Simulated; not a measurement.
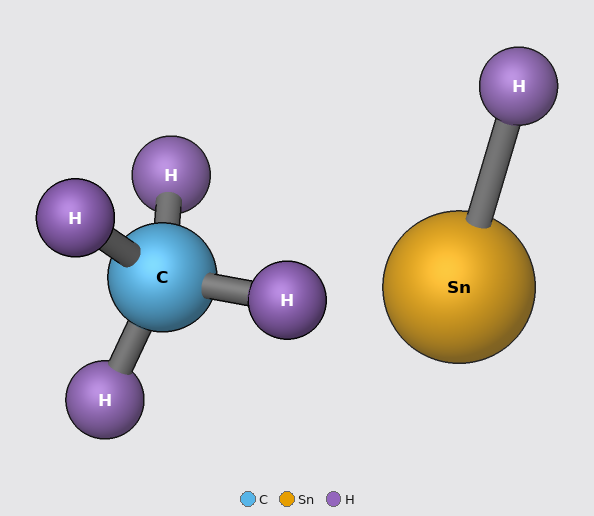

State: charge +1, singlet. The computed structure is the end point of a PBE0-D4/def2-TZVP optimisation. No frequency run is at hand to confirm it as a minimum. Method: RKS PBE0-D4/def2-TZVPP, core potentials on Sn.

Predict the main results.

The species is CH₅Sn⁺.
- HOMO energy (Kohn–Sham orbital): −13.09 eV
- LUMO energy (Kohn–Sham orbital): −8.66 eV
- HOMO–LUMO gap: 4.43 eV
- dispersion correction: −6.8 kJ/mol

Time and hardware: the PBE0-D4/def2-TZVPP run behind this (7 atoms in its input) took 1.6 s (wall time) on 2 threads of Arm Neoverse V2. The host was shared with other jobs. The program was a development build.
